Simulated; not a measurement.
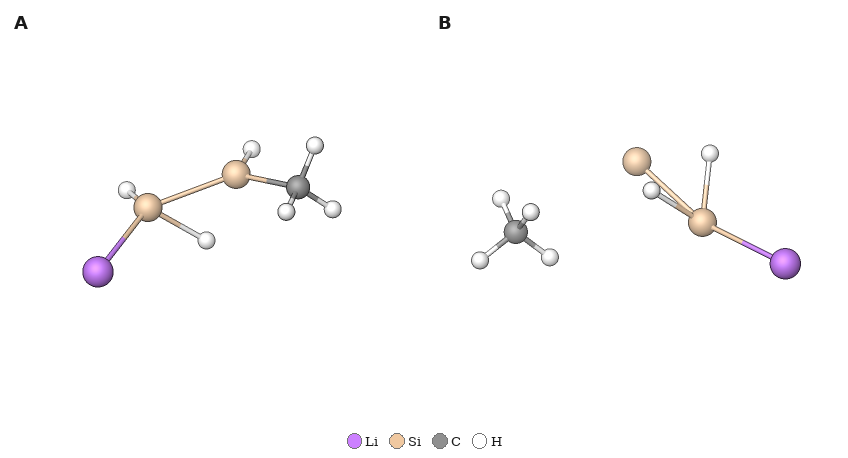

2 stationary structures of one formula. State: charge +1, singlet. Geometries: PBE0-D4/def2-TZVP. Electronic energies: RHF-CCSD(T) (frozen core)/def2-TZVPP, without zero-point energy. No frequency run is at hand to confirm each as a minimum. Each is one conformer, not always the lowest.

### Rank them by energy, lowest first.

A is lowest; B lies 97.5 kJ/mol above it.

Give E(B) − E(A) in kJ/mol at these levels too: RHF-CCSD(T) (frozen core)/def2-TZVPP; PBE-D4/def2-TZVPP; PBE0-D4/def2-TZVPP; ωB97M-V/def2-TZVPP; PBE0-D4/def2-TZVP; r2SCAN-D4/def2-TZVPP; B3LYP-D4/def2-TZVPP.

```csv
level,E(B) − E(A) (kJ/mol)
RHF-CCSD(T) (frozen core)/def2-TZVPP,+97.5
PBE-D4/def2-TZVPP,+96.8
PBE0-D4/def2-TZVPP,+110.1
ωB97M-V/def2-TZVPP,+96.9
PBE0-D4/def2-TZVP,+110.5
r2SCAN-D4/def2-TZVPP,+113.8
B3LYP-D4/def2-TZVPP,+99.9
```

Time and hardware: 14 timed runs behind this (inputs of 10 atoms) needed 3.1 to 87 s of wall time each (median 6.8 s), on 2 threads of Arm Neoverse V1. The hosts were shared, and the program was a development build.
